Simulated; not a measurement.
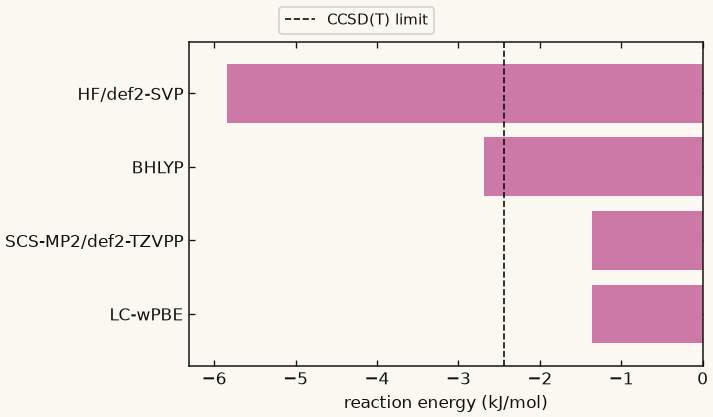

Electronic reaction energy of CH₈GeOSi (C[SiH2][GeH2][OH]) + GaH₃ ([GaH3]) → CH₇GaSi (C[SiH2][GaH2]) + GeH₄O ([OH][GeH3]) (SMILES in brackets) at several levels (functionals in def2-TZVPP unless a basis is named), isolated molecules at PBE0-D4 triple-zeta geometries, minima by their frequencies, no zero-point or thermal terms. The line is frozen-core CCSD(T) at the basis limit (MP2 extrapolated from triple and quadruple zeta, plus CCSD(T) less MP2 in a smaller set). The distance of HF/def2-SVP and SCS-MP2/def2-TZVPP to the limit includes basis error.

Q: What do zero-point energy and temperature add?

A: Zero-point change 3.0 kJ/mol; at 298.15 K and 1 bar the CCSD(T) limit plus thermal terms gives an enthalpy of reaction of −0.3 and a free energy of −7.6 kJ/mol (harmonic PBE0-D4 modes, ideal gas).

Q: Which level comes closest to the line (CCSD(T) limit), and which misses most?

A: Closest BHLYP (−2.7 kJ/mol), against −2.4 kJ/mol; farthest HF/def2-SVP (−5.8 kJ/mol).

Note: no scalar relativity up to krypton; outer-core shells are correlated without core-valence functions, which makes the correlated values less sure; one conformer of each flexible molecule.
